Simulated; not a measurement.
# The band structure of 2H-MoSe₂ bilayer, 2H (AA')

2H-MoSe₂ bilayer, 2H (AA'), a = 3.280 Å in the plane. The plot shows bands computed with PBE (a plane-wave cutoff of 420 eV and 18 × 18 × 1 k-points). Zero is the top of the valence band.

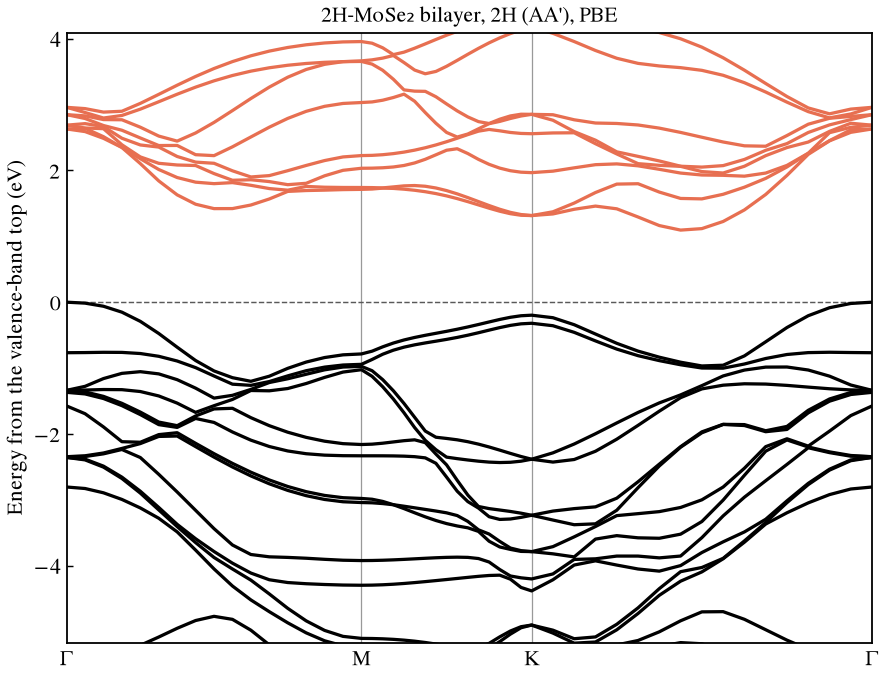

**Where on the path does the valence band peak?** At Γ.

**Where is the bottom of the conduction band?** Between K and Γ (about 44 % of the way from K).

**Is the gap on this path direct, and how large is it?** Indirect, 1.09 eV; the smallest vertical gap is 1.51 eV.

Gaps from PBE tend to fall short of measured ones, often by a third or more. The run leaves out spin–orbit coupling, which splits some of these bands by up to a few tenths of an eV.

The run (SCF, bands and DOS, PBE-D3(BJ), MoSe2, 6 atoms, k-mesh 18×18×1, cutoff 420 eV) took 46 s on 4 threads of Arm Neoverse N1, shared host.
